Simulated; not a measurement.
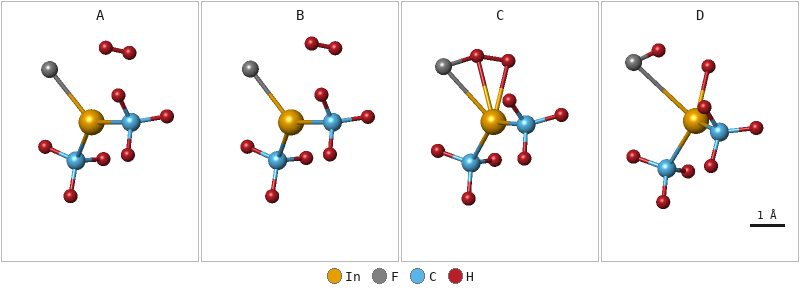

4 geometries from a converged minimum-energy path of C2H8FIn, made up at the start of C2H6FIn and H2, shuffled. A ball-and-stick model, seen from a free direction.

The calculation used RKS PBE0-D4/def2-SVP. Settings: 9 movable images; climbing image; force threshold 0.03 eV/Å; iteration limit 36; starting path through a guess of the saddle point.

Q: Which frame is the transition state?

A: C. In order along the path, whose images run from 0 to 10: B (image 1, 0.00 eV), A (image 2, +0.03 eV), C (image 5, +0.62 eV), D (image 10, +0.37 eV). Breaking: H–H (0.77 → 1.64 Å). Forming: F–H (2.23 → 0.95 Å), H–In (3.01 → 1.80 Å).

Limits of the set-up: the start holds two separate molecules, 2.2 Å apart at their closest, whose relative position is a soft coordinate.

Wall times: PBE0-D4/def2-SVP vibrational analysis, 3 min; PBE0-D4/def2-SVP path search (12 atoms), 6.9 min. They ran on 2 threads of AMD EPYC 7R43 (Zen 3). This isn't a like-for-like benchmark. The hosts were shared with other jobs. The program was a development build.
